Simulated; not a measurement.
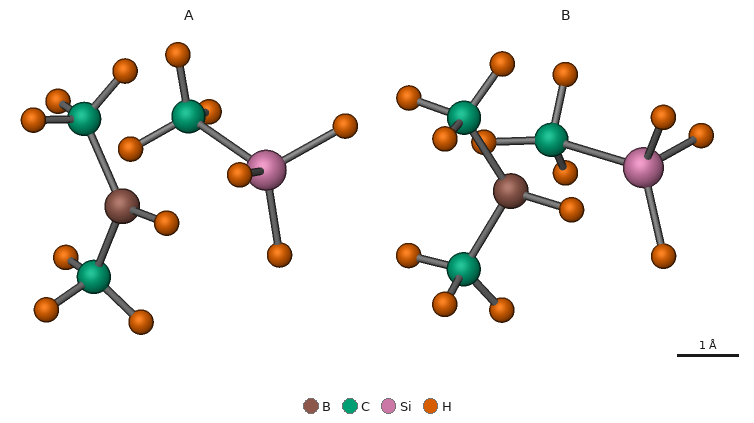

Two geometries of C₃H₁₃BSi (started from a transition state, displaced along its imaginary mode), drawn at one scale. One is the start of a relaxation, the other its converged end. A ball-and-stick model, seen at a tilt.

Theory: RKS PBE0-D4/def2-TZVP. (force threshold 0.005 eV/Å; at most 200 steps)

Q: Which one is relaxed?

A: Structure A is the relaxed one. The largest moves after the best rigid fit, 1.35 Å, are those of H atoms. By element the largest moves are H 1.35 Å, B 1.00 Å, C 0.87 Å, Si 0.63 Å. Among the contacts that change: B–C 2.018 → 3.860 Å, H–Si 1.953 → 3.761 Å, B–Si 2.342 → 3.388 Å, C–Si 1.830 → 1.867 Å. Among the angles between lasting bonds that change: Si–C–H 141.2° → 110.9°, C–Si–H 94.2° → 110.9°, Si–C–H 97.8° → 110.5°. After 42 accepted moves (43 points after the start) the energy has fallen by 0.920 eV. The largest force component goes from 2.3 to 0.005 eV/Å. The line search rejected the trial step at point 39 of the run, counted from 0. The forces were under the threshold at step 40 (counted from 0), but the run went on from there.

Timing: the PBE0-D4/def2-TZVP run behind this (18 atoms in its input) took 99 s of wall time on one NVIDIA H100 GPU, with 4 threads of AMD EPYC 7R13. The host and GPU were shared, so the time is rough. The program was a development build.
